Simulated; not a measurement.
H₁₇ClO₈: geometry relaxation (part 2 of 2)

Continued. System: H₁₇ClO₈ (disordered cell, 26 atoms in the cell). Method: DFT PBE, scalar-relativistic, plane waves, PAW, no spin polarisation; cutoff 420 eV, 1×1×1 k-mesh, Fermi–Dirac smearing of 0.05 eV. The run did not end well. It belongs to a series of runs on one base structure; here: start relaxed.

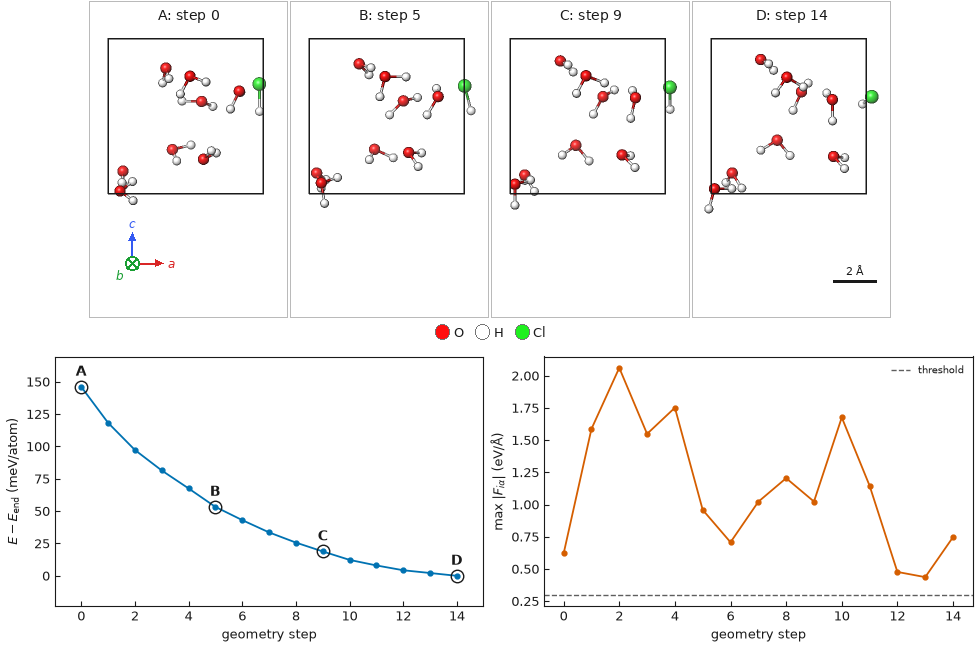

Figure 1. Frames of the relaxation (ball-and-stick view of the cell of the calculation, along the b axis) above the curves, on which the letters mark them (the first geometry is step 0 here and step 1 in the log).

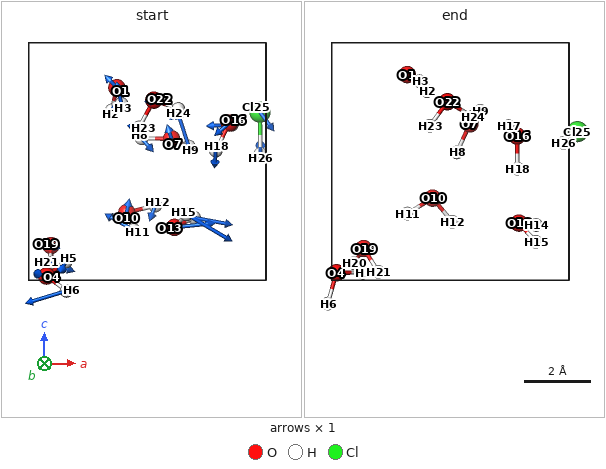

Figure 2. Before (left) and after (right) the relaxation, at one scale (ball-and-stick view of the cell of the calculation, along the b axis). The blue arrows give the displacements, at true length. The relaxation stopped without meeting its thresholds, so the last structure isn't shown to be converged. The atom that moves furthest is H15 (1.64 Å). By element the largest moves are H 1.64 Å, O 1.27 Å, Cl 0.75 Å. The cell stays as it was. Distances before and after: Cl25–H26 1.280 → 1.329 Å, O16–H18 0.969 → 1.000 Å, O10–H11 0.969 → 0.995 Å, O13–H14 0.969 → 0.976 Å. Among the angles that change: H17–O16–H18 104.0° → 101.0°. Over 14 geometry steps the energy falls by 146 meV per atom. The largest force component goes from 0.62 to 0.75 eV/Å. (Atoms are counted from 1 in the order of the input.)

```
Step failed. What follows is not a result of the run: it is the report of the last solve that finished, which converged after 8 SCF iterations.
Free energy (F): -5893.252758 eV
Harris-Foulkes:  -5893.252758 eV  (|F-HF|=5.19e-8)
Internal energy: -5893.252758 eV  (E = F + TS)
E sigma→0 (E₀):  -5893.252758 eV
Fermi energy:    -1.440944 eV
--- Per-component energies (eV) ---
  E_band       = -751.039438
  E_kinetic    = 1791.095002
  E_local      = -6170.267620  (includes V_loc(G=0)·N_el)
  E_nonlocal   = 442.620275
  E_hartree    = 2272.364665
  E_xc         = -841.250999
  E_vxc        = -1060.035652  (∫ρ·V_xc dr)
  E_paw        = -1937.539385  (= ΣΔE_a)
  E_vpaw       = -299.188907  (= ΣTr[D̂ρ^β])
  E_aug_tail   = -0.000298  (compensation charges beyond the density's cutoff)
  E_ewald      = -1450.274398
  E_smearing   = -0.000000  (= −TS)
  E_closure    = -0.000000  (closes the sum)
  Σ components = -5893.252758   (vs F -5893.252758, Δ=0.00e0)
--- Forces (eV/Å), atoms counted from 1 ---
  atom   1  O     -0.00845270    -0.01861696    -0.02918977
  atom   2  H     -0.00191909    -0.01639009     0.03608161
  atom   3  H      0.01942660    -0.01241579     0.00820167
  atom   4  O      0.01311765    -0.01460405    -0.08574311
  atom   5  H     -0.03822533    -0.02852175    -0.04563990
  atom   6  H      0.00233986     0.00829406     0.07050269
  atom   7  O     -0.00441290    -0.03778121     0.02964246
  atom   8  H     -0.00674757     0.02108400    -0.02396339
  atom   9  H     -0.01937159    -0.00393939     0.01351821
  atom  10  O      0.00319311    -0.02706885     0.01928492
  atom  11  H     -0.00162105     0.02956257     0.00367336
  atom  12  H      0.02372933    -0.01271562     0.02743142
  atom  13  O      0.10825547     0.03471583     0.02747061
  atom  14  H      0.04382848    -0.04405588    -0.02228450
  atom  15  H     -0.01670422     0.06006927     0.04164060
  atom  16  O     -0.01487476    -0.01294196    -0.02979260
  atom  17  H      0.01030817    -0.03578383     0.02721090
  atom  18  H      0.01611507     0.00679782    -0.08248653
  atom  19  O      0.07175509    -0.10683917     0.00744475
  atom  20  H     -0.02637806     0.06901439    -0.05235266
  atom  21  H     -0.00652428     0.01335151     0.04327594
  atom  22  O      0.00994364     0.00570568    -0.06562266
  atom  23  H     -0.02608106    -0.01911022     0.03219701
  atom  24  H     -0.02726691    -0.01514768     0.02204177
  atom  25  Cl    -0.26500603     0.74725337    -0.23626518
  atom  26  H      0.14158892    -0.58997536     0.26371291
  max |Σ_I F_I| component: 5.93e-5 eV/Å
End of that report.
Error: geometry relaxation did not converge after 15 steps: max|allowed force component| = 7.47e-1 eV/Å (threshold 3.0e-1). Raise `relax.max_steps` over both its present limit and 15, loosen `relax.f_tol`, or start from a geometry closer to equilibrium. Where this run's directory can be resumed (`checkpoint.write`), a resume goes on for up to `relax.max_steps` more
```

Trajectory as extended XYZ (Å, eV, eV/Å), 4 of the 15 frames kept, from step=1 to step=15:
```
26
Lattice="7.2323 0.0000 0.0000 0.0000 7.2323 0.0000 0.0000 0.0000 7.2323" Properties=species:S:1:pos:R:3:forces:R:3 step=1 energy=-5889.45302
O     2.6887    3.6597    5.8625   -0.4472   0.1426   0.1897
H     2.5349    4.3229    5.1736   -0.1489  -0.3262   0.1801
H     2.8273    2.8376    5.3695    0.2457   0.0465   0.1650
O     0.5474    2.1232    0.1241   -0.3621  -0.0921   0.3831
H     1.1304    2.7599    0.5632    0.4241  -0.3426  -0.0311
H     1.1564    1.5208   -0.3279    0.1360   0.1811  -0.0725
O     4.3548    5.1589    4.3049    0.5996  -0.0869   0.0511
H     3.4435    5.4865    4.3224    0.0677   0.2547  -0.3570
H     4.8798    5.9388    4.0720    0.0735  -0.0392   0.0722
O     2.9908    6.1359    2.0581    0.0310   0.6202   0.1410
H     3.1953    5.3518    1.5276   -0.1680  -0.2480  -0.0830
H     3.8593    6.5081    2.2706    0.0402  -0.0503  -0.2157
O     4.4430    3.1619    1.6081   -0.1939  -0.0210   0.0742
H     5.0424    3.8641    1.9010    0.1357   0.0083   0.0706
H     4.8112    2.3588    2.0050    0.0595   0.0114  -0.2371
O     6.1155    2.5263    4.7862    0.3017  -0.0469  -0.2481
H     6.1854    3.4907    4.7304   -0.2093   0.0514   0.0655
H     5.7036    2.2722    3.9473   -0.0661   0.2501   0.0487
O     0.6832    5.2249    1.0531   -0.3439  -0.1209   0.1595
H     0.7161    5.9361    0.3965    0.1327  -0.0145   0.0317
H     0.6392    4.4166    0.5212   -0.2122   0.1083  -0.3172
O     3.8159    0.8329    5.4837   -0.5667  -0.0376  -0.0583
H     3.3627    1.0353    4.6520   -0.0654  -0.1329  -0.1502
H     4.5591    0.2728    5.2153    0.2327   0.1013   0.2841
Cl    7.0495    6.8740    5.1187    0.0023  -0.2465   0.2379
H     7.0605    6.9607    3.8418    0.3015   0.0293  -0.3844
26
Lattice="7.2323 0.0000 0.0000 0.0000 7.2323 0.0000 0.0000 0.0000 7.2323" Properties=species:S:1:pos:R:3:forces:R:3 step=6 energy=-5891.86708
O     2.3268    3.6323    6.0629    0.3913   0.7687  -0.3813
H     2.7859    4.3540    5.5494   -0.2577  -0.7248   0.4960
H     2.8785    2.8434    5.8804   -0.0525  -0.0974  -0.0042
O     0.5605    1.8653    0.5040    0.0007  -0.0235  -0.2316
H     1.3197    2.4199    0.7556   -0.0464  -0.0866   0.0104
H     0.7111    1.7337   -0.4529   -0.1007   0.0436   0.2103
O     4.3918    5.0753    4.3314   -0.3653   0.3635  -0.3341
H     3.7525    5.4803    3.6810    0.4961  -0.2335   0.2503
H     5.0487    5.7832    4.4905   -0.2011  -0.1710   0.0731
O     3.0440    6.2522    2.0684    0.7383  -0.1414  -0.3413
H     2.8039    5.4317    1.5868   -0.0798   0.1810   0.1681
H     3.9191    6.4887    1.6759   -0.7076  -0.0995   0.2009
O     4.6389    3.0197    1.9227    0.9588  -0.4749  -0.7137
H     5.2415    3.7959    1.9041   -0.2361  -0.2426   0.0391
H     5.0842    2.4103    1.2666   -0.4794   0.7199   0.7141
O     6.0130    2.4314    4.5328   -0.6547   0.4066  -0.6967
H     5.9377    3.3291    4.9131    0.0589  -0.2884   0.0168
H     5.5018    2.5794    3.6819    0.4402  -0.2556   0.6060
O     0.3407    5.0999    0.9622    0.0844  -0.1293  -0.2503
H     0.7845    5.9120    0.6616   -0.1077   0.0009   0.0596
H     0.5557    4.4486    0.2624    0.0185   0.1344   0.1479
O     3.5356    0.9375    5.4663    0.5950   0.1354   0.1437
H     3.2962    0.9404    4.5254    0.0072  -0.0036  -0.0034
H     4.5179    1.0716    5.4522   -0.5745   0.1993  -0.1821
Cl    7.2533    6.6003    5.0279    0.0992   0.0095  -0.0943
H     7.5525    7.0952    3.8682   -0.0251   0.0084   0.0974
26
Lattice="7.2323 0.0000 0.0000 0.0000 7.2323 0.0000 0.0000 0.0000 7.2323" Properties=species:S:1:pos:R:3:forces:R:3 step=10 energy=-5892.76271
O     2.3352    3.7278    6.1976   -0.0054   0.0063  -0.0095
H     2.9369    4.3103    5.6799   -0.0180  -0.0282   0.0207
H     2.6916    2.8248    6.0150   -0.0151   0.0066   0.0282
O     0.2179    1.5572    0.4428    0.2494   0.3329  -0.4196
H     0.9419    2.1892    0.6385   -0.2460  -0.2628   0.0401
H     0.2168    1.5570   -0.5404   -0.1517  -0.1144   0.3473
O     4.3282    5.0440    4.5303   -0.0183   0.1283  -0.0305
H     3.8786    5.3830    3.7119    0.0922  -0.0375   0.1005
H     4.8590    5.7990    4.8460   -0.1384  -0.0871  -0.0337
O     3.0593    6.1680    2.2574    0.2042  -0.3264  -0.8447
H     2.4269    5.5449    1.8011    0.1025   0.3786   0.3761
H     3.6781    6.4124    1.5282   -0.4228  -0.0791   0.5680
O     5.2181    2.9153    1.8091    0.2549   0.1891   0.0233
H     5.6063    3.8124    1.7716   -0.1043  -0.2052  -0.0221
H     5.8189    2.4040    1.2225    0.1008  -0.0291   0.0114
O     5.8419    2.3754    4.4824   -0.0873   0.0306  -0.0272
H     5.7018    3.2838    4.8129   -0.0545  -0.0420  -0.0754
H     5.6226    2.4883    3.5176    0.0183  -0.0078   0.0354
O     0.6754    5.0609    0.8726    0.3337   0.9793  -0.4834
H     0.6819    6.0255    0.6195   -0.1277  -1.0233   0.2598
H     1.1218    4.6117    0.1065    0.0370   0.0591   0.1792
O     3.5326    1.1842    5.5032   -0.1031  -0.0803  -0.5990
H     3.0918    0.8570    4.6836    0.3141   0.1972   0.6010
H     4.3995    1.5598    5.1712   -0.2069  -0.0445  -0.0164
Cl    7.4518    6.5607    4.9628    0.0464   0.3004  -0.4551
H     7.4613    7.3749    3.9369   -0.0537  -0.2409   0.4250
26
Lattice="7.2323 0.0000 0.0000 0.0000 7.2323 0.0000 0.0000 0.0000 7.2323" Properties=species:S:1:pos:R:3:forces:R:3 step=15 energy=-5893.25276
O     2.3043    3.5704    6.2622   -0.0085  -0.0186  -0.0292
H     2.9066    4.1719    5.7589   -0.0019  -0.0164   0.0361
H     2.6770    2.6765    6.0640    0.0194  -0.0124   0.0082
O     0.1467    1.4567    0.2255    0.0131  -0.0146  -0.0857
H     0.9575    1.9978    0.2320   -0.0382  -0.0285  -0.0456
H    -0.1161    1.4529   -0.7137    0.0023   0.0083   0.0705
O     4.2115    5.0122    4.7577   -0.0044  -0.0378   0.0296
H     3.8165    5.3050    3.8916   -0.0067   0.0211  -0.0240
H     4.5255    5.8408    5.1591   -0.0194  -0.0039   0.0135
O     3.0753    6.0938    2.4977    0.0032  -0.0271   0.0193
H     2.3087    5.6685    2.0280   -0.0016   0.0296   0.0037
H     3.6755    6.3483    1.7801    0.0237  -0.0127   0.0274
O     5.7049    3.0570    1.7375    0.1083   0.0347   0.0275
H     6.2305    3.8771    1.6805    0.0438  -0.0441  -0.0223
H     6.2206    2.4283    1.1704   -0.0167   0.0601   0.0416
O     5.6507    2.4772    4.3898   -0.0149  -0.0129  -0.0298
H     5.3890    3.3756    4.6941    0.0103  -0.0358   0.0272
H     5.6607    2.6074    3.3983    0.0161   0.0068  -0.0825
O     0.9771    5.0712    0.9616    0.0718  -0.1068   0.0074
H     0.6846    5.8836    0.5175   -0.0264   0.0690  -0.0524
H     1.4227    4.5300    0.2554   -0.0065   0.0134   0.0433
O     3.5263    1.1041    5.4357    0.0099   0.0057  -0.0656
H     2.9969    0.7356    4.7070   -0.0261  -0.0191   0.0322
H     4.2936    1.5551    4.9824   -0.0273  -0.0151   0.0220
Cl    7.4891    6.7615    4.5239   -0.2650   0.7473  -0.2363
H     7.0601    7.9728    4.1836    0.1416  -0.5900   0.2637
```

What the run reported:

| quantity | value |
| --- | --- |
| outcome | not converged |
| wall time | 62 s |
| peak memory | 0.42 GiB |

What went wrong:

The run did not converge: “geometry relaxation did not converge after 15 steps: max|allowed force component| = 7.47e-1 eV/Å (threshold 3.0e-1). Raise `relax.max_steps` over both its present limit and 15, loosen `relax.f_tol`, or start from a geometry closer to equilibrium …” Its last values aren't those of a finished run.

Hardware used: one thread of Intel Xeon at 2.5 GHz (Skylake/Cascade Lake). The host was shared with other jobs. The program was a development build.
